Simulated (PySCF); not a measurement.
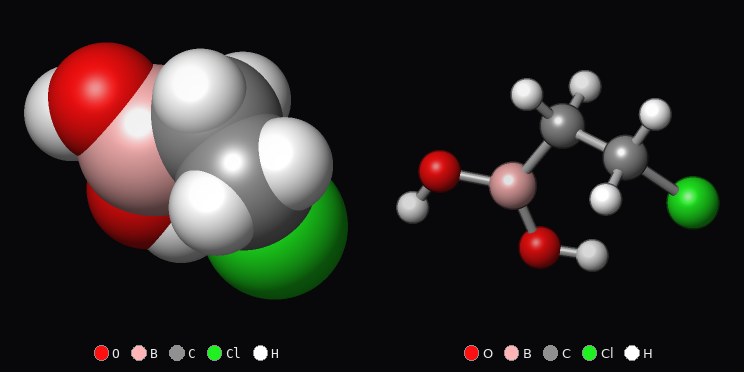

The same structure drawn twice, from different directions.

The computed structure is the end point of a GFN2-xTB optimisation. No frequency run is at hand to confirm it as a minimum.

Q: Give the formula.

A: C2H6BClO2, 12 atoms: 2 carbon, 6 hydrogen, 1 boron, 1 chlorine and 2 oxygen.

Q: What is the point group of this geometry?

A: C1.

Q: How many bonds of each kind are drawn?

A: 4 C–H, 2 B–O, 2 O–H, 1 C–B, 1 C–C, 1 C–Cl.

Q: Give a SMILES string for it.

A: OB(O)CCCl

Q: Does it have rings?

A: It has no ring.

Timing: the TDDFT wB97X-D/def2-SVPD run behind this (12 atoms in its input) needed 27 s of wall time on one thread (processor not recorded).
